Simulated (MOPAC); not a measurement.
# C3H4F2 (SMILES C=C(F)CF) at AM1

Aim: the vertical ionisation energy of C3H4F2 at AM1, from 2 runs. 

The results are computed with MOPAC 23.2.5.

14 further runs of the same task are left out: 14 set aside as unsound or not needed.

**1. The structure to begin with**

C3H4F2 has 9 atoms, charge 0, and is taken as a singlet. As SMILES, `C=C(F)CF`. The shape was relaxed beforehand at AM1. This is one conformer, not always the lowest.

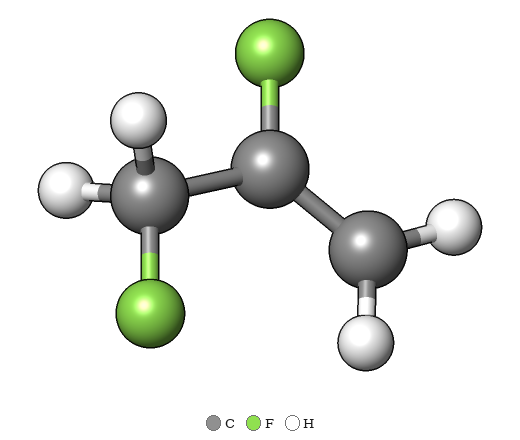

The structure, seen from a chosen angle (carbon grey, fluorine green, hydrogen white).

**2. Vibrational wavenumbers at AM1**

c3h4f2.mop reads:

```
AM1 FORCE THERMO THREADS=1 AUX(PRECISION=6)
C3H4F2

C 0.806900 1 -0.440301 1 -1.079022 1
C 0.505907 1 -0.132917 1 0.191898 1
F 1.403956 1 -0.259963 1 1.202185 1
C -0.841007 1 0.383226 1 0.655348 1
F -1.747561 1 0.512770 1 -0.374989 1
H 0.060842 1 -0.327958 1 -1.875370 1
H 1.794595 1 -0.811512 1 -1.376270 1
H -1.257685 1 -0.331591 1 1.420346 1
H -0.694254 1 1.389436 1 1.140997 1
```

Started as:

```sh
$ mopac c3h4f2.mop
```

c3h4f2.out:

```text
MOPAC v23.2.5
AM1 CALCULATION RESULTS
[...]
           Empirical Formula: C3 H4 F2  =     9 atoms
      MOLECULAR POINT GROUP   :   Cs
[...]
 DIPOLE           X         Y         Z       TOTAL
 POINT-CHG.     0.096    -0.205    -0.003     0.226
 HYBRID         0.031     0.171     0.000     0.174
 SUM            0.128    -0.033    -0.003     0.132
          GRADIENT NORM =   0.03346
[...]
          ZERO POINT ENERGY      41.919 KCAL/MOL
[...]
 FREQUENCY            66.45         C 4 -- F 5         +28.9% (877.6%)      0.0%
[...]
 FREQUENCY           289.22         C 1 -- C 2         +28.3% (234.2%)      0.0%
[...]
 FREQUENCY          2989.98         C 4 -- H 9         +49.1% ( 72.3%)     97.7%
[...]
 FREQUENCY          3054.67         C 4 -- H 8         +49.5% ( 69.4%)     96.9%
[...]
 FREQUENCY          3189.33         C 1 -- H 6         +59.1% ( 79.0%)     98.7%
[...]
 FREQUENCY          3218.91         C 1 -- H 7         +60.0% ( 76.8%)     97.0%
[...]
   TEMP. (K)   PARTITION FUNCTION   H.O.F.    ENTHALPY  HEAT CAPACITY ENTROPY
                                   KCAL/MOL   CAL/MOLE    CAL/K/MOL  CAL/K/MOL
 298.00  VIB.     0.6857D+01                  1379.1189    10.3511     8.4538
         ROT.     0.9005D+05                   888.2803     2.9808    25.6511
         INT.     0.6175D+06                  2267.3992    13.3319    34.1049
         TRA.     0.6668D+27                  1480.4672     4.9680    38.9775
         TOT.                      -85.839    3747.8663    18.2999    73.0824
 200.00  VIB.     0.3291D+01                   568.3631     6.2377     5.2091
         ROT.     0.4951D+05                   596.1613     2.9808    24.4624
[...]
           FORCE CONSTANT IN CARTESIAN COORDINATES (Millidynes/A)
    ATOM   CHEMICAL       X               Y               Z
   NUMBER   SYMBOL  FORCE CONSTANT  FORCE CONSTANT  FORCE CONSTANT
      1       C       14.917506        9.381927        1.944016
      2       C       15.945685       11.360755        2.485120
      3       F        3.888579        7.697942        0.335720
      4       C        9.101755       10.798202        7.745723
      5       F        3.515883        7.570101        0.749133
      6       H        2.152654        4.310115        0.357197
      7       H        2.258317        4.195934        0.354879
      8       H        2.250290        0.906731        3.550998
      9       H        2.250520        0.906831        3.550668
[...]
 * JOB ENDED NORMALLY *
[...]
```

Run time: 0.14 s. Hardware: 1 thread of Arm Neoverse N1, shared host.

**3. The doublet cation: a single-point energy at AM1**

job.mop reads:

```
AM1 DISP UHF CHARGE=1 1SCF THREADS=1 AUX(PRECISION=6)
C3H4F2, AM1

C      0.806900 1    -0.440301 1    -1.079022 1
C      0.505907 1    -0.132917 1     0.191898 1
F      1.403956 1    -0.259963 1     1.202185 1
C     -0.841007 1     0.383226 1     0.655348 1
F     -1.747561 1     0.512770 1    -0.374989 1
H      0.060842 1    -0.327958 1    -1.875370 1
H      1.794595 1    -0.811512 1    -1.376270 1
H     -1.257685 1    -0.331591 1     1.420346 1
H     -0.694254 1     1.389436 1     1.140997 1
```

Started as:

```sh
$ mopac job.mop
```

job.out:

```text
MOPAC v23.2.5
AM1 CALCULATION RESULTS
[...]
           Empirical Formula: C3 H4 F2  =     9 atoms
      MOLECULAR POINT GROUP   :   Cs
[...]
     SCF FIELD WAS ACHIEVED
[...]
                              SUM =        142.04974 KCAL/MOL = FINAL HEAT OF FORMATION
          TOTAL ENERGY            =      -1399.36159 EV
          ELECTRONIC ENERGY       =      -3664.07860 EV
          CORE-CORE REPULSION     =       2264.71700 EV
          COSMO AREA              =        107.07 SQUARE ANGSTROMS
          COSMO VOLUME            =         91.46 CUBIC ANGSTROMS
          IONIZATION POTENTIAL    =         17.462402 EV
          ALPHA SOMO LUMO (EV)    =        -17.462 -7.328
          BETA  SOMO LUMO (EV)    =        -17.814 -9.551
          NO. OF ALPHA ELECTRONS  =         15
          NO. OF BETA  ELECTRONS  =         14
          MOLECULAR WEIGHT        =         78.0614         POINT GROUP:  Cs
[...]
                             CARTESIAN COORDINATES
   1    C        0.806900000    -0.440301000    -1.079022000
   2    C        0.505907000    -0.132917000     0.191898000
   3    F        1.403956000    -0.259963000     1.202185000
   4    C       -0.841007000     0.383226000     0.655348000
   5    F       -1.747561000     0.512770000    -0.374989000
   6    H        0.060842000    -0.327958000    -1.875370000
   7    H        1.794595000    -0.811512000    -1.376270000
   8    H       -1.257685000    -0.331591000     1.420346000
   9    H       -0.694254000     1.389436000     1.140997000
           Empirical Formula: C3 H4 F2  =     9 atoms
      MOLECULAR POINT GROUP   :   Cs
[...]
              NET ATOMIC CHARGES AND DIPOLE CONTRIBUTIONS
  ATOM NO.   TYPE          CHARGE      No. of ELECS.   s-Pop       p-Pop
    1          C           0.023424        3.9766     1.28950     2.68708
    2          C           0.229108        3.7709     1.25753     2.51336
    3          F           0.040827        6.9592     1.92174     5.03744
    4          C          -0.021565        4.0216     1.23451     2.78706
    5          F          -0.103378        7.1034     1.92614     5.17724
    6          H           0.223299        0.7767     0.77670
    7          H           0.210616        0.7894     0.78938
    8          H           0.198853        0.8011     0.80115
    9          H           0.198815        0.8012     0.80119
 DIPOLE           X         Y         Z       TOTAL
 POINT-CHG.     1.953    -0.854    -1.267     2.479
 HYBRID         0.365    -0.111     0.048     0.385
 SUM            2.318    -0.965    -1.219     2.791
[...]
                    (S**2)  =    0.756164
[...]
 * JOB ENDED NORMALLY *
[...]
```

It took 0.04 s on 1 thread of Arm Neoverse N1, shared host.

**4. What came out**

Level: AM1.

| quantity | value |
| --- | --- |
| run 2, AM1: heat of formation | -85.8 kcal/mol |
| run 2, AM1: lowest harmonic wavenumber | 66 cm⁻¹ |
| run 2, AM1: highest harmonic wavenumber | 3219 cm⁻¹ |
| run 2, AM1: zero-point energy | 175.4 kJ/mol |
| doublet cation: total energy | -51.42559 Eh |
| doublet cation: HOMO energy (over α and β) | -17.46 eV |
| doublet cation: LUMO energy (over α and β) | -9.55 eV |
| doublet cation: heat of formation | 142.0 kcal/mol |
| doublet cation: ⟨S²⟩ | 0.756 |
| vertical ionisation energy (to the doublet cation) | 9.882 eV |

In words: The vertical ionisation energy comes to 9.88 eV (953 kJ/mol). All 21 modes (run 2, AM1) are real, so the shape is a minimum at this level.
